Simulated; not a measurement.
# BiW: what a guessed cell relaxes into

Where does this trial cell of BiW go when cell and atoms are let free?

Computed with an electronic-structure code (DFT PBE, scalar-relativistic, plane waves, PAW, unless a step's input says otherwise).

### Step 1. The starting structure

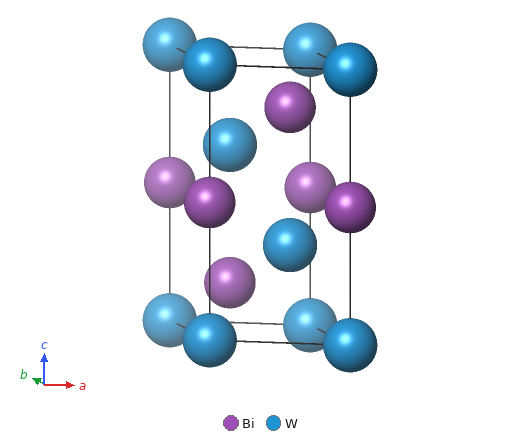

The starting structure, seen slightly off an axis (bismuth purple, tungsten blue). Atoms on the faces are drawn again on the opposite ones. The cell drawn here is the conventional one.

As a file:

```cif
data_structure
_symmetry_space_group_name_H-M 'P 1'
_symmetry_Int_Tables_number 1
_cell_length_a 3.8463
_cell_length_b 3.8463
_cell_length_c 3.8463
_cell_angle_alpha 70.843
_cell_angle_beta 70.843
_cell_angle_gamma 70.843
_cell_volume 49.20
loop_
_atom_site_label
_atom_site_type_symbol
_atom_site_fract_x
_atom_site_fract_y
_atom_site_fract_z
_atom_site_occupancy
Bi1 Bi 0.50000 0.50000 0.50000 1
W1 W 0.00000 0.00000 0.00000 1
```

A structure generator made this guess: random cell by space group and Wyckoff sites (R-3m, No. 166). Its size is a rough estimate.

### Step 2. Probe: one point on a coarse mesh

Input file input.yaml:

```yaml
crystal:
  lattice:
    - [2.22925263, 1.28705961, 2.857916]
    - [-2.22925263, 1.28705961, 2.857916]
    - [0.0, -2.57411922, 2.857916]
  atoms:
    - { symbol: Bi, position: [0.5, 0.5, 0.5] }
    - { symbol: W, position: [0.0, 0.0, 0.0] }
basis:
  ecutwfc: 420
kpoints:
  mp_grid: { grid: [6, 6, 6] }
hamiltonian:
  xc: pbe
scf:
  occupations: { method: gaussian, width: 0.1 }
  lower_state_search: "off"
output:
  forces: true
  stress: true
  eigenvalues: true
```

On the command line:

```sh
$ dft run input.yaml --threads 1 --pin off --max-ram 2560MiB --backend cpu --events-out ev --progress --plain --runs-dir out
```

What it wrote, shortened:

```text
[...]
SCF converged after 6 iterations
Free energy (F): -22777.859600 eV
[...]
E sigma→0 (E₀):  -22777.848858 eV
Entropy (-TS):   -0.021484 eV (-10.742 meV/atom)
Fermi energy:    14.464820 eV
[...]
--- Forces (eV/Å), atoms counted from 1 ---
  atom   1  Bi    -0.00000000     0.00000000     0.00000000
  atom   2  W      0.00000000     0.00000000     0.00000000
[...]
--- Stress (GPa, compression-positive) ---
       -6.133065       0.000000      -0.000000
        0.000000      -6.133065      -0.000000
       -0.000000       0.000000     -11.411356
  P = ⅓ Tr σ = -7.8925 GPa (-78.925 kbar)
--- Band table (eV; the first three rows and the last of 32) ---
  k-point 0: bands = ["-59.6409", "-23.9367", "-23.8380", "-23.8380", "-8.3072", "-8.3072", "-8.2547", "-8.2547", "-8.2386", "1.7123", "13.0577", "13.0577", "14.1163", "14.2937", "14.2937", "14.9701", "14.9701", "16.5256", "17.1613"]
[...]
```

Run time: 1.6 s. Hardware: 1 thread of Arm Neoverse V1, shared host; peak memory 0.31 GiB.

The probe gives pressure -7.9 GPa, largest force 0.00 eV/Å, gap on this mesh none (metal). A guess like this is first relaxed loosely on the coarse mesh.

### Step 3. Rough relaxation on the coarse mesh

Edit input.yaml of step 2 so:

```diff
@@ -21 +21,6 @@
   eigenvalues: true
+relax:
+  adjacent_minimum: "off"
+  f_tol: 0.04
+  max_steps: 70
+  cell: { stress_tol: 0.4 }
```

On the command line:

```sh
$ dft run input.yaml --threads 1 --pin off --max-ram 2560MiB --backend cpu --events-out ev --progress --plain --runs-dir out
```

What it wrote:

```text
Warning: RAYON_NUM_THREADS=1 ignored (pool sized by the plan → 1); use --threads N
Engine: dft, aarch64-unknown-linux-gnu
Pseudopotentials: kind: paw
Pseudopotential: Bi, paw, valence charge 15, recommended cutoff 420 eV (normal), Bi.paw
Pseudopotential: W, paw, valence charge 14, recommended cutoff 420 eV (normal), W.paw
Functional definition: PBE
  parameter kappa = 0.804
  parameter beta = 0.06672455060314922
  exchange = pbe_x(kappa = kappa, mu = beta*pi^2/3)
  correlation = pbe_c(beta = beta)
Crystal: 2 atoms, lattice volume = 49.199 Å³
Basis set: ecut = 420 eV, 993 PW (Γ), exchange–correlation on 54×54×54 points (8 copies of the dense FFT grid, shifted against one another)
Bands: 19, of which v1, the nominal top of the filled ones, is band 15 counted from 1 (14 counted from 0)
Symmetry: 12 space group operations
Space group: R-3m (ITA 166), of the structure as read, at distance tolerance 3.7e-5 Å
k-points: 32 of 216
Non-local potential: Bi, projectors of the file, l = 0: 2, l = 1: 2, l = 2: 2, l = 3: 2
Non-local potential: W, projectors of the file, l = 0: 3, l = 1: 2, l = 2: 2, l = 3: 1
PAW form: soft (Blöchl's): semilocal exchange-correlation on the pseudo side does not see the compensation charge
PAW one-centre angular grid: Bi, 590 points (default); XC on 64 Gauss nodes
PAW one-centre angular grid: W, 590 points (default); XC on 64 Gauss nodes
Initial density: superposition of atomic densities (neutral atoms: chi_scale 0, normalization atom), corrected by the library's trained network
Initial wavefunctions: pseudopotential atomic-orbital guess
Functional: x = pbe(κ = 0.804, μ = 0.2195149727645171), c = pbe(β = 0.06672455060314922)
SCF iter   1: F=—  HF=-22777.860719 eV  |F-HF|=—  |Δ(HF+E_count)|=         —  Δρ=5.18e-3  dr2=1.27e-2  ethr=1.77e-3  ⟨swp⟩=5.3  Hψ=2977  notcnv=0
preconditioner: auto → Kerker (q_TF=auto, 2.498 Å⁻¹)  [metal: Δε(μ)=0.008 eV  Ē_g=15.227 eV  σ=0.100 eV  W_gap=0.04  n_scr=14 (ndim 8)  ℏωp=24.3 eV  f_vac=0.000  D(μ)=4.36/eV (n_scr^D=50)]
SCF iter   2: F=—  HF=-22777.859406 eV  |F-HF|=—  |Δ(HF+E_count)|=   1.31e-3  Δρ=2.71e-3  dr2=2.13e-3  ethr=4.37e-5  ⟨swp⟩=1.1  Hψ=868  notcnv=0
SCF iter   3: F=—  HF=-22777.859599 eV  |F-HF|=—  |Δ(HF+E_count)|=   1.93e-4  Δρ=8.19e-4  dr2=2.31e-4  ethr=7.36e-6  ⟨swp⟩=1.1  Hψ=608  notcnv=0
SCF iter   4: F=—  HF=-22777.859622 eV  |F-HF|=—  |Δ(HF+E_count)|=   2.33e-5  Δρ=1.16e-4  dr2=6.17e-6  ethr=7.98e-7  ⟨swp⟩=2.1  Hψ=710  notcnv=0
SCF iter   5: F=—  HF=-22777.859599 eV  |F-HF|=—  |Δ(HF+E_count)|=   2.30e-5  Δρ=3.42e-5  dr2=6.59e-7  ethr=2.13e-8  ⟨swp⟩=2.3  Hψ=769  notcnv=0
SCF iter   6: F=-22777.859600 eV  HF=-22777.859599 eV  |F-HF|=4.51e-9  |Δ(HF+E_count)|=   3.75e-8  Δρ=7.57e-6  dr2=2.15e-8  ethr=3.45e-10  ⟨swp⟩=7.2  Hψ=2868  notcnv=0
SCF 1 converged in 6 iterations: F = -22777.859600 eV  dr2 = 2.15e-8
relax step   1: F+E_penalty+E_count = -22777.85959950 eV  Δ(F+E_penalty+E_count) = +0.000e0 eV  max|allowed force component| = 1.972e-31 eV/Å  Δτ_max = 0.0000 Å  P = -7.892 GPa  Ω = 49.199 Å³  (6 SCF iters, dr2 threshold 1.00e-7 eV, accepted)
Crystal: 2 atoms, lattice volume = 44.964 Å³
Basis set: ecut = 420 eV, 867 PW (Γ), exchange–correlation on 54×54×54 points (8 copies of the dense FFT grid, shifted against one another)
Initial density: handed on by an earlier stage of this run
Initial wavefunctions: those handed on with the density
iter 1 solved again at ethr=6.59e-5 eV; its pass at ethr=3.10e-3 eV (dr2=1.91e-2 eV) is discarded
SCF iter   1: F=—  HF=-22778.017519 eV  |F-HF|=—  |Δ(HF+E_count)|=         —  Δρ=4.90e-3  dr2=1.88e-2  ethr=6.59e-5  ⟨swp⟩=2.4  Hψ=3733  notcnv=0
preconditioner: auto → Kerker (q_TF=auto, 2.536 Å⁻¹)  [metal: Δε(μ)=0.004 eV  Ē_g=15.653 eV  σ=0.100 eV  W_gap=0.03  n_scr=14 (ndim 8)  ℏωp=25.4 eV  f_vac=0.000  D(μ)=4.33/eV (n_scr^D=50)]
SCF iter   2: F=—  HF=-22778.014223 eV  |F-HF|=—  |Δ(HF+E_count)|=   3.30e-3  Δρ=2.29e-3  dr2=3.04e-3  ethr=6.47e-5  ⟨swp⟩=1.6  Hψ=657  notcnv=0
SCF iter   3: F=—  HF=-22778.013555 eV  |F-HF|=—  |Δ(HF+E_count)|=   6.67e-4  Δρ=8.26e-4  dr2=3.42e-4  ethr=1.05e-5  ⟨swp⟩=1.8  Hψ=664  notcnv=0
SCF iter   4: F=—  HF=-22778.013504 eV  |F-HF|=—  |Δ(HF+E_count)|=   5.15e-5  Δρ=1.64e-4  dr2=1.44e-5  ethr=1.18e-6  ⟨swp⟩=2.7  Hψ=961  notcnv=0
SCF iter   5: F=—  HF=-22778.013522 eV  |F-HF|=—  |Δ(HF+E_count)|=   1.78e-5  Δρ=3.13e-5  dr2=4.42e-7  ethr=4.95e-8  ⟨swp⟩=2.3  Hψ=935  notcnv=0
SCF iter   6: F=-22778.013522 eV  HF=-22778.013522 eV  |F-HF|=1.59e-8  |Δ(HF+E_count)|=   1.20e-7  Δρ=9.38e-6  dr2=4.92e-8  ethr=6.90e-10  ⟨swp⟩=6.3  Hψ=2802  notcnv=0
SCF 2 converged in 6 iterations: F = -22778.013522 eV  dr2 = 4.92e-8
relax step   2: F+E_penalty+E_count = -22778.01352163 eV  Δ(F+E_penalty+E_count) = -1.539e-1 eV  max|allowed force component| = 1.052e-30 eV/Å  Δτ_max = 0.0000 Å  P = -0.005 GPa  Ω = 44.964 Å³  energy of the carried Pulay correction = +1.113e-3 eV  (6 SCF iters, dr2 threshold 2.00e-7 eV, accepted)
Crystal: 2 atoms, lattice volume = 44.024 Å³
Basis set: ecut = 420 eV, 885 PW (Γ), exchange–correlation on 54×54×54 points (8 copies of the dense FFT grid, shifted against one another)
iter 1 solved again at ethr=2.50e-5 eV; its pass at ethr=3.10e-3 eV (dr2=7.26e-3 eV) is discarded
SCF iter   1: F=—  HF=-22778.128687 eV  |F-HF|=—  |Δ(HF+E_count)|=         —  Δρ=4.23e-3  dr2=7.27e-3  ethr=2.50e-5  ⟨swp⟩=1.0  Hψ=3890  notcnv=0
preconditioner: auto → Kerker (q_TF=auto, 2.545 Å⁻¹)  [metal: Δε(μ)=0.043 eV  Ē_g=15.848 eV  σ=0.100 eV  W_gap=0.24  n_scr=14 (ndim 8)  ℏωp=25.6 eV  f_vac=0.000  D(μ)=5.09/eV (n_scr^D=68)]
SCF iter   2: F=—  HF=-22778.127955 eV  |F-HF|=—  |Δ(HF+E_count)|=   7.33e-4  Δρ=2.23e-3  dr2=1.75e-3  ethr=2.50e-5  ⟨swp⟩=1.0  Hψ=608  notcnv=0
SCF iter   3: F=—  HF=-22778.127965 eV  |F-HF|=—  |Δ(HF+E_count)|=   1.07e-5  Δρ=5.80e-4  dr2=1.40e-4  ethr=6.04e-6  ⟨swp⟩=1.0  Hψ=610  notcnv=0
SCF iter   4: F=—  HF=-22778.127964 eV  |F-HF|=—  |Δ(HF+E_count)|=   1.22e-6  Δρ=9.41e-5  dr2=3.83e-6  ethr=4.84e-7  ⟨swp⟩=2.1  Hψ=745  notcnv=0
SCF iter   5: F=—  HF=-22778.127964 eV  |F-HF|=—  |Δ(HF+E_count)|=   2.95e-7  Δρ=2.70e-5  dr2=2.72e-7  ethr=1.32e-8  ⟨swp⟩=3.0  Hψ=1105  notcnv=0
SCF iter   6: F=-22778.127964 eV  HF=-22778.127964 eV  |F-HF|=1.46e-11  |Δ(HF+E_count)|=   3.77e-8  Δρ=5.61e-6  dr2=1.00e-8  ethr=6.90e-10  ⟨swp⟩=6.0  Hψ=2539  notcnv=0
SCF 3 converged in 6 iterations: F = -22778.127964 eV  dr2 = 1.00e-8
relax step   3: F+E_penalty+E_count = -22778.12796384 eV  Δ(F+E_penalty+E_count) = -1.144e-1 eV  max|allowed force component| = 3.366e-29 eV/Å  Δτ_max = 0.0000 Å  P = +0.434 GPa  Ω = 44.024 Å³  energy of the carried Pulay correction = +1.382e-3 eV  (6 SCF iters, dr2 threshold 2.00e-7 eV, accepted)
[... from here on, the SCF cycles and remarks between the steps are left out ...]
relax step   4: F+E_penalty+E_count = -22778.30323463 eV  Δ(F+E_penalty+E_count) = -1.753e-1 eV  max|allowed force component| = 2.498e-29 eV/Å  Δτ_max = 0.0000 Å  P = +0.052 GPa  Ω = 43.261 Å³  energy of the carried Pulay correction = +1.607e-3 eV  (5 SCF iters, dr2 threshold 2.00e-7 eV, accepted)
relax step   5: F+E_penalty+E_count = -22778.52884377 eV  Δ(F+E_penalty+E_count) = -2.256e-1 eV  max|allowed force component| = 1.315e-31 eV/Å  Δτ_max = 0.0000 Å  P = +1.021 GPa  Ω = 42.036 Å³  energy of the carried Pulay correction = +1.968e-3 eV  (5 SCF iters, dr2 threshold 2.00e-7 eV, accepted)
relax step   6: F+E_penalty+E_count = -22778.76650110 eV  Δ(F+E_penalty+E_count) = -2.377e-1 eV  max|allowed force component| = 1.052e-30 eV/Å  Δτ_max = 0.0000 Å  P = +1.515 GPa  Ω = 40.999 Å³  energy of the carried Pulay correction = +2.284e-3 eV  (5 SCF iters, dr2 threshold 2.00e-7 eV, accepted)
relax step   7: F+E_penalty+E_count = -22778.90929148 eV  Δ(F+E_penalty+E_count) = -1.428e-1 eV  max|allowed force component| = 8.940e-30 eV/Å  Δτ_max = 0.0000 Å  P = +2.890 GPa  Ω = 40.087 Å³  energy of the carried Pulay correction = +2.569e-3 eV  (6 SCF iters, dr2 threshold 2.00e-7 eV, accepted)
relax step   8: F+E_penalty+E_count = -22778.92886618 eV  Δ(F+E_penalty+E_count) = -1.957e-2 eV  max|allowed force component| = 6.521e-29 eV/Å  Δτ_max = 0.0000 Å  P = -0.611 GPa  Ω = 41.018 Å³  energy of the carried Pulay correction = +2.293e-3 eV  (5 SCF iters, dr2 threshold 2.00e-7 eV, accepted)
relax step   9: F+E_penalty+E_count = -22778.92946734 eV  Δ(F+E_penalty+E_count) = -6.012e-4 eV  max|allowed force component| = 2.041e-28 eV/Å  Δτ_max = 0.0000 Å  P = +0.300 GPa  Ω = 40.757 Å³  energy of the carried Pulay correction = +2.372e-3 eV  (6 SCF iters, dr2 threshold 2.00e-7 eV, accepted)
relax step  10: F+E_penalty+E_count = -22778.92959747 eV  Δ(F+E_penalty+E_count) = -1.301e-4 eV  max|allowed force component| = 1.388e-28 eV/Å  Δτ_max = 0.0000 Å  P = -0.003 GPa  Ω = 40.842 Å³  energy of the carried Pulay correction = +2.346e-3 eV  (6 SCF iters, dr2 threshold 2.00e-7 eV, accepted)
Basis set: ecut = 420 eV, 799 PW (Γ), exchange–correlation on 48×48×48 points (8 copies of the dense FFT grid, shifted against one another)
Initial wavefunctions: pseudopotential atomic-orbital guess (no wavefunctions were taken with the density)
iter 1 solved again at ethr=4.34e-8 eV; its pass at ethr=3.10e-3 eV (dr2=1.26e-5 eV) is discarded
SCF iter   1: F=—  HF=-22778.929412 eV  |F-HF|=—  |Δ(HF+E_count)|=         —  Δρ=1.03e-3  dr2=1.17e-5  ethr=4.34e-8  ⟨swp⟩=3.8  Hψ=4491  notcnv=0
preconditioner: auto → none  [metal: Δε(μ)=0.024 eV  Ē_g=16.133 eV  σ=0.100 eV  W_gap=0.14  n_scr=6 (ndim 8)  ℏωp=26.6 eV  f_vac=0.000  D(μ)=4.80/eV (n_scr^D=80)]
SCF iter   2: F=—  HF=-22778.929992 eV  |F-HF|=—  |Δ(HF+E_count)|=   5.80e-4  Δρ=5.16e-4  dr2=2.85e-6  ethr=4.04e-8  ⟨swp⟩=1.0  Hψ=608  notcnv=0
SCF iter   3: F=—  HF=-22778.930197 eV  |F-HF|=—  |Δ(HF+E_count)|=   2.04e-4  Δρ=1.84e-5  dr2=7.09e-8  ethr=9.81e-9  ⟨swp⟩=1.9  Hψ=765  notcnv=0
iter 4 did not close the SCF: its close was put off for the readings that it lacked (scf_convergence_deferred on its scf_iter line)
SCF iter   4: F=-22778.930197 eV  HF=-22778.930197 eV  |F-HF|=4.51e-10  |Δ(HF+E_count)|=   9.52e-8  Δρ=2.06e-6  dr2=8.80e-10  ethr=2.44e-10  ⟨swp⟩=2.0  Hψ=909  notcnv=0
iter 5 did not close the SCF: its close was put off for the readings that it lacked (scf_convergence_deferred on its scf_iter line)
SCF iter   5: F=-22778.930197 eV  HF=-22778.930197 eV  |F-HF|=3.64e-12  |Δ(HF+E_count)|=  5.75e-10  Δρ=3.86e-7  dr2=3.35e-11  ethr=3.04e-12  ⟨swp⟩=2.1  Hψ=950  notcnv=0
SCF iter   6: F=-22778.930197 eV  HF=-22778.930197 eV  |F-HF|=7.28e-12  |Δ(HF+E_count)|=  1.09e-11  Δρ=8.93e-8  dr2=1.60e-12  ethr=1.00e-12  ⟨swp⟩=2.4  Hψ=1805  notcnv=0
SCF 11 converged in 6 iterations: F = -22778.930197 eV  dr2 = 1.60e-12
relax step  11: F+E_penalty+E_count = -22778.93019662 eV  Δ(F+E_penalty+E_count) = -5.992e-4 eV  max|allowed force component| = 6.521e-29 eV/Å  Δτ_max = 0.0000 Å  P = +0.024 GPa  Ω = 40.842 Å³  stress off target by 5.56e-2 GPa  SCF on the basis re-selected at this cell (its energy is not comparable with the rows above)  (6 SCF iters)
basis re-selected at this cell: Δ(F+E_penalty+E_count) = -5.992e-4 eV, ΔP = +0.026 GPa vs the last step (what re-selecting the basis moved, of the pressure what is left beyond the Pulay correction that the steps carried, after the strain that the cell walked since its last selection, with what the two solves' SCF thresholds leave and, on support functions, any second-order correction that the steps lacked; it is no measure of the basis error at this ecutwfc). The dense FFT grid was sized anew with the basis: this SCF ran on 24×24×24 points, the steps before it on 27×27×27, so part of this shift can come from that change (see relax.cell in the input reference). This SCF's stress stands 5.56e-2 GPa from its target on what of the cell is left free (relax.cell.stress_tol is 4.00e-1 GPa) and its largest allowed force component is 6.52e-29 eV/Å (relax.f_tol is 4.00e-2 eV/Å): within both
SCF converged after 6 iterations
Free energy (F): -22778.930197 eV
Harris-Foulkes:  -22778.930197 eV  (|F-HF|=7.28e-12)
Internal energy: -22778.906216 eV  (E = F + TS)
E sigma→0 (E₀):  -22778.918206 eV
Entropy (-TS):   -0.023980 eV (-11.990 meV/atom)
Fermi energy:    18.090859 eV
--- Per-component energies (eV) ---
  E_band       = -125.671441
  E_kinetic    = 753.589227
  E_local      = -1852.659310  (includes V_loc(G=0)·N_el)
  E_nonlocal   = 564.062882
  E_hartree    = 602.618792
  E_xc         = -416.439900
  E_vxc        = -381.209746  (∫ρ·V_xc dr)
  E_paw        = -19228.605676  (= ΣΔE_a)
  E_vpaw       = -414.691604  (= ΣTr[D̂ρ^β])
  E_aug_tail   = -0.000509  (compensation charges beyond the density's cutoff)
  E_ewald      = -3201.471722
  E_smearing   = -0.023980  (= −TS)
  E_closure    = -0.000000  (closes the sum)
  Σ components = -22778.930197   (vs F -22778.930197, Δ=0.00e0)
--- Forces (eV/Å), atoms counted from 1 ---
  atom   1  Bi     0.00000000    -0.00000000     0.00000000
  atom   2  W      0.00000000     0.00000000     0.00000000
  max |Σ_I F_I| component: 1.39e-28 eV/Å
--- Stress (GPa, compression-positive) ---
        0.055552       0.000000       0.000000
        0.000000       0.055552       0.000000
        0.000000       0.000000      -0.040093
  P = ⅓ Tr σ = 0.0237 GPa (0.237 kbar)
--- Band table (eV; the first three rows and the last of 32) ---
  k-point 0: bands = ["-55.8962", "-20.1018", "-20.1018", "-20.1013", "-4.6986", "-4.6986", "-4.5232", "-4.5232", "-4.5227", "4.2472", "15.6808", "15.6808", "19.0073", "19.0073", "19.0094", "19.0094", "19.0098", "19.0134", "20.8138"]
  k-point 1: bands = ["-55.8956", "-20.1256", "-20.1002", "-20.0999", "-4.6949", "-4.6532", "-4.5333", "-4.5330", "-4.5205", "4.6200", "14.7249", "15.7481", "17.4725", "17.4772", "17.8352", "18.9894", "20.9504", "20.9519", "23.0244"]
  k-point 2: bands = ["-55.8943", "-20.1733", "-20.0971", "-20.0968", "-4.6877", "-4.5621", "-4.5534", "-4.5532", "-4.5153", "5.6165", "12.0793", "15.8920", "16.4711", "16.4772", "18.9244", "18.9520", "23.2288", "23.2344", "24.2849"]
  k-point 31: bands = ["-55.8888", "-20.1767", "-20.1767", "-20.1763", "-4.6166", "-4.6166", "-4.6165", "-4.4085", "-4.4085", "9.2699", "12.7829", "12.7846", "12.7846", "20.3764", "20.3764", "20.6669", "20.6779", "20.6779", "21.8828"]
--- Relaxed structure (10 steps of the walk, 10 accepted, 1 SCFs on fresh bases) ---
  F+E_penalty+E_count = -22778.93019662 eV   max|allowed force component| = 6.521e-29 eV/Å   (the final SCF, on the basis selected at the relaxed cell)
  cell:  # Å, volume = 40.8423 Å³
    - [2.4344235518761246, 1.405515092997245, 1.9894236152695013]
    - [-2.4344235518761246, 1.405515092997245, 1.9894236152695013]
    - [-4.481318778251659e-17, -2.81103018599449, 1.9894236152695013]
  atoms:
    - { symbol: Bi, position: [0.5000000000000001, 0.5000000000000001, 0.5000000000000001] }
    - { symbol: W, position: [3.5079945368766597e-34, 3.4596231618706797e-34, 3.456652869070271e-34] }
```

Run time: 19 s. Hardware: 1 thread of Arm Neoverse V1, shared host; peak memory 0.33 GiB.

Relaxation path:

| step | energy from step 1 (eV/cell) | largest force component (eV/Å) | pressure (GPa) | volume (Å³) |
| --- | --- | --- | --- | --- |
| 1 | 0.0000 | 0.0000 | -7.89 | 49.20 |
| 2 | -0.1539 | 0.0000 | -0.01 | 44.96 |
| 3 | -0.2684 | 0.0000 | 0.43 | 44.02 |
| 4 | -0.4436 | 0.0000 | 0.05 | 43.26 |
| 5 | -0.6692 | 0.0000 | 1.02 | 42.04 |
| 6 | -0.9069 | 0.0000 | 1.51 | 41.00 |
| 7 | -1.0497 | 0.0000 | 2.89 | 40.09 |
| 8 | -1.0693 | 0.0000 | -0.61 | 41.02 |
| 9 | -1.0699 | 0.0000 | 0.30 | 40.76 |
| 10 | -1.0700 | 0.0000 | 0.00 | 40.84 |
| 11 | -1.0706 | 0.0000 | 0.02 | 40.84 |

Step 1 is the start. Step 11 repeats the geometry before it on a plane-wave basis chosen anew for that cell, so its energy need not be comparable with the rows above.

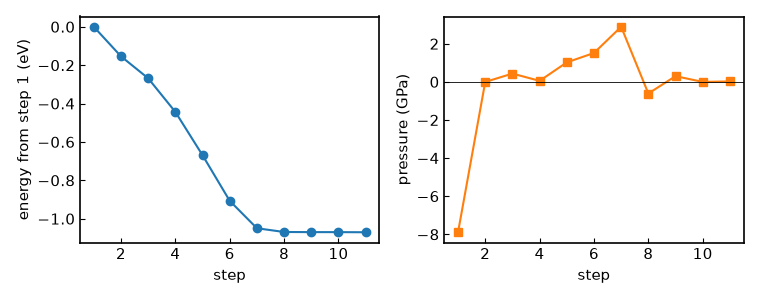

Energy and pressure along the relaxation.

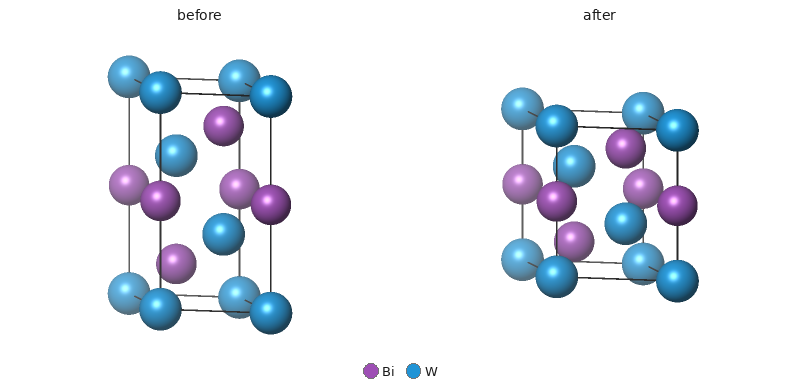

The structure before (left) and after (right) the relaxation, drawn at the same scale.

Lengths and angles in the start's conventional setting:

|  | before | after | change |
| --- | --- | --- | --- |
| a (Å) | 4.459 | 4.869 | +9.2 % |
| b (Å) | 4.459 | 4.869 | +9.2 % |
| c (Å) | 8.574 | 5.968 | -30.4 % |
| volume (Å³/atom) | 24.60 | 20.42 | -17.0 % |
| shortest distance (Å) | 2.944 | 2.982 | +1.3 % |
| space group (0.01 Å) | R-3m | Pm-3m | changed |

The run keeps the 12 symmetry operations of the start, so it could not have lowered the symmetry.

[end of part 1 of 2]
